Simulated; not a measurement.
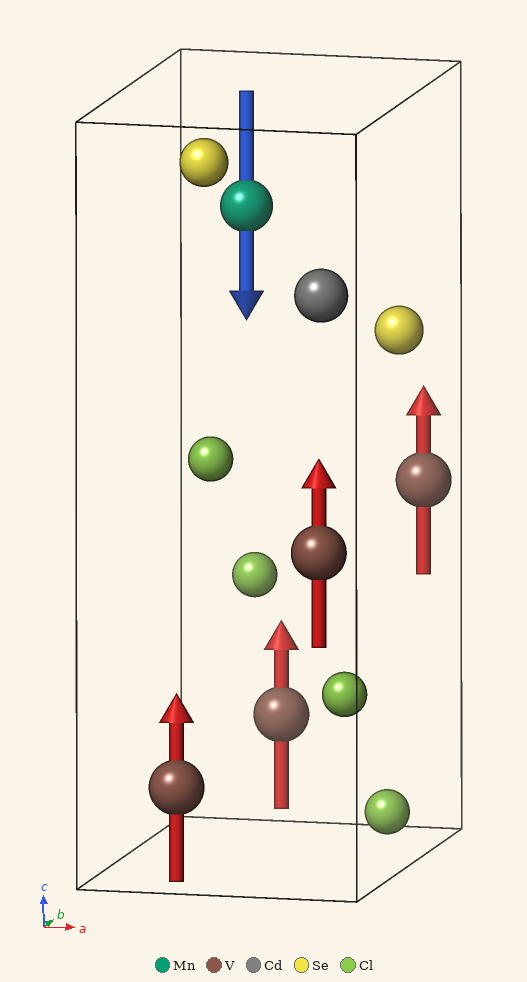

The image is a spheres-only drawing of a crystal, viewed slightly off an axis. The wireframe shows the cell (the run's own, in a reduced setting). Arrows are the site magnetic moments above 0.25 μB (those induced on non-metal atoms are left out); longer means larger, and red and blue are up and down (without spin-orbit coupling the axis itself is arbitrary).

This is the lowest state found for MnV2CdSe2Cl4. Electronic-structure method: DFT, PAW plane waves, r2SCAN+U. Parameters: a cutoff energy of 500 eV, k-points about 0.34 Å⁻¹ apart, Fermi-Dirac smearing of 0.1 eV, U = 3.56 eV and J = 0.43 eV on Mn d, U = 2.94 eV and J = 0.56 eV on V d, collinear spins.

### Name the magnetic order and give the moments.

Ferrimagnetic (within this cell). Site moments: 1 Mn −4.5 μB and 2 V +2.5 μB. The net spin moment of the whole cell is 1.0 μB, including what lies between the atoms and on sites without an arrow.

Starting structure: a stack of two materials, with the atoms shaken. The atoms were relaxed in a fixed cell with DFT, PAW plane waves, r2SCAN+U.

The run behind this (10 atoms in its input) took 42 min of wall time on 2 threads of Arm Neoverse V1, with a peak memory of 1.6 GiB. Launch command: `dft run input.yaml --threads 2 --pin off --max-ram 4096MiB --backend cpu --events-out ev --progress --plain --runs-dir out`. The host was shared, and the program was a development build.
